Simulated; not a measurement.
# Layer-resolved density of states of H/Al(110)

The density of states of H/Al(110), projected onto the atoms of each layer (r²SCAN, 4 × 5 k-points in the plane). Symbols along the top name the layers, the dashed line is the Fermi level. The brightest or darkest 1 % of values share one colour.

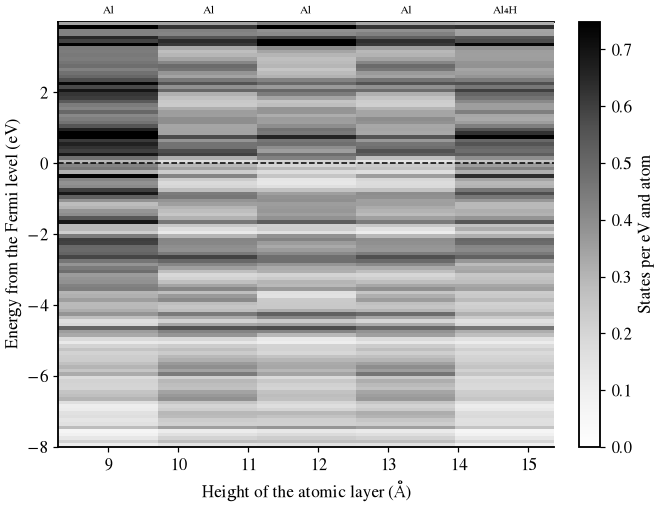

Within 1 eV of the Fermi level the Al layer at 9.0 Å has the most states, 0.56 per eV and atom, and the Al layers at 11.8 and 13.3 Å the fewest, 0.33. There is one H atom to 46.4 Å² of surface. H sits on the upper face alone, in hollows; whether it would rather sit elsewhere isn't told here. The lower face is bare.

Unless a measurement is named, the values are calculated.

Measured cost: 3 min on 4 threads of Arm Neoverse V1, shared host (relaxation of atoms and DOS, r2SCAN, Al20H, 21 atoms, k-mesh 4×5×1, cutoff 500 eV).
